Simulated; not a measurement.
# Bands of 2H-MoSe₂ 3 layers, 3R (AB) along high-symmetry lines in an electric field

2H-MoSe₂ 3 layers, 3R (AB); a = 3.282 Å in the plane. Calculated with the PBE functional (a plane-wave cutoff of 420 eV and 18 × 18 × 1 k-points). The field stands at right angles to the layer. Each panel has its zero at its own valence-band top.

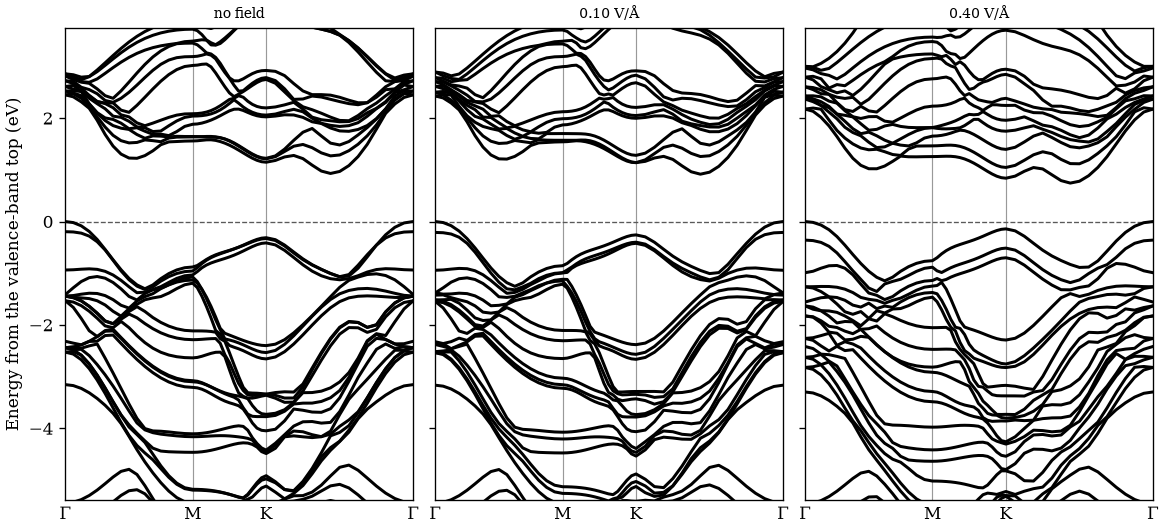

| field | gap on the path (eV) | smallest vertical gap (eV) | valence top | conduction bottom |
| --- | --- | --- | --- | --- |
| no field | 0.93 | 1.46 | Γ | between K and Γ (about 44 % of the way from K) |
| 0.10 V/Å | 0.92 | 1.40 | Γ | between K and Γ (about 44 % of the way from K) |
| 0.40 V/Å | 0.74 | 0.98 | Γ | between K and Γ (about 44 % of the way from K) |

The gap on this path is largest with no field, 0.93 eV, and smallest with 0.40 V/Å, 0.74 eV. Gaps from PBE tend to fall short of measured ones, often by a third or more. The run leaves out spin–orbit coupling, which splits some of these bands by up to a few tenths of an eV.

Wall times of the underlying runs (PBE-D3(BJ), MoSe2, 9 atoms, k-mesh 18×18×1, cutoff 420 eV), all on 4 threads of Arm Neoverse V1, shared host:

| run | runs | wall time |
| --- | --- | --- |
| SCF, bands and DOS | 1 | 68 s |
| SCF and bands | 2 | 79 s each |
